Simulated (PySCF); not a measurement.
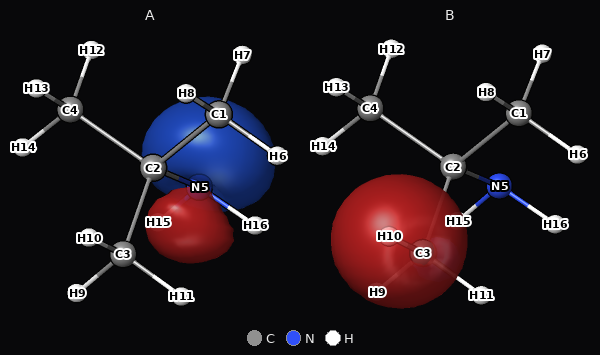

*C₄H₁₁N, SMILES `CC(C)(C)N`. Intrinsic bond orbitals (IBO), occupied; each surface holds about 80 % of the orbital's density. Energies are diagonal elements of the Fock matrix.*

Level of theory: PBE0/def2-TZVP (PySCF), at a geometry from GFN2-xTB. No frequency check shows the geometry to be a minimum.

The calculation's input:

```python
import numpy as np
from pyscf import gto, scf, dft, lo
from pyscf.data.elements import chemcore

def solve(mol, dm0=None, hcore=None):
    mf = (dft.UKS if mol.spin else dft.RKS)(mol, xc='pbe0')
    mf.grids.level = 3
    mf = mf.density_fit(auxbasis='def2-universal-jkfit')
    mf.conv_tol, mf.max_cycle = 1e-8, 80
    if hcore is not None:
        mf.get_hcore = lambda *args: hcore
    mf.kernel(dm0)
    if not mf.converged:
        mf = mf.newton().run(mf.mo_coeff, mf.mo_occ, max_cycle=30)
    assert mf.converged, 'SCF not converged'
    return mf

mol = gto.M(atom='''
C     -1.25251    -0.79355     0.36734
C      0.00002    -0.00403    -0.01948
C     -0.00100     1.35600     0.69918
C      1.25356    -0.79189     0.36737
N     -0.00006     0.13504    -1.47256
H     -2.14944    -0.23247     0.11327
H     -1.27187    -1.73525    -0.17395
H     -1.26203    -0.99715     1.43471
H      0.88231     1.93173     0.42554
H     -0.00057     1.21960     1.77771
H     -0.88486     1.93056     0.42552
H      1.27418    -1.73357    -0.17391
H      1.26332    -0.99549     1.43474
H      2.14976    -0.22963     0.11333
H      0.81942     0.64917    -1.77776
H     -0.82021     0.64809    -1.77778
''', basis='def2-tzvp', charge=0, spin=0, verbose=4)
mf = solve(mol)
occ_all = mf.mo_coeff[:, mf.mo_occ > 0]
occ = occ_all[:, chemcore(mol):]
loc = lo.ibo.ibo(mol, occ, iaos=lo.iao.iao(mol, occ_all))
fock, s = mf.get_fock(), mf.get_ovlp()
ortho = lo.orth_ao(mol, 'meta_lowdin')
ortho = lo.vec_lowdin(lo.iao.iao(mol, occ_all), s)
labels = lo.iao.reference_mol(mol).ao_labels(fmt=None)
vir = lo.vvo.livvo(mol, occ_all, mf.mo_coeff[:, mf.mo_occ == 0])
both = np.hstack([loc, vir])
p = (ortho.T @ s @ both) ** 2
pop = np.array([p[[l[0] == a for l in labels]].sum(0) for a in range(mol.natm)])
spd = np.array([[p[[l[0] == a and l[2][-1] == k for l in labels]].sum(0) for k in 'spd'] for a in range(mol.natm)])
eps = np.einsum('pi,pq,qi->i', both, fock, both)
for i in np.argsort(eps):
    top = np.argsort(-pop[:, i])[:3]
    print('%3d %s %9.4f Eh ' % (i + 1, 'occ' if i < loc.shape[1] else 'vir', eps[i]), '  '.join('%s%d %.3f' % (mol.atom_symbol(a), a + 1, pop[a, i]) for a in top))
np.savez('result.npz', c=both, nocc=loc.shape[1], pop=pop, spd=spd, eps=eps, e=mf.e_tot)
```

Launched as:

```sh
OMP_NUM_THREADS=1 python input.py
```

The run took 12 s on 1 thread of AMD EPYC 9R45 (Zen 5), with other jobs on the host, peak memory 0.83 GiB.

Q: What does each orbital represent in a Lewis picture?

A: By panel:
- A: lone pair on N5 (sp4.3-type) (N5 98 %; −8.1 eV)
- B: σ bond C3–H10 (C3 57 %, H10 42 %; −13.2 eV)

Q: How do all the valence pairs divide up?

A: 16 pairs: 15 σ bonds and 1 lone pair.
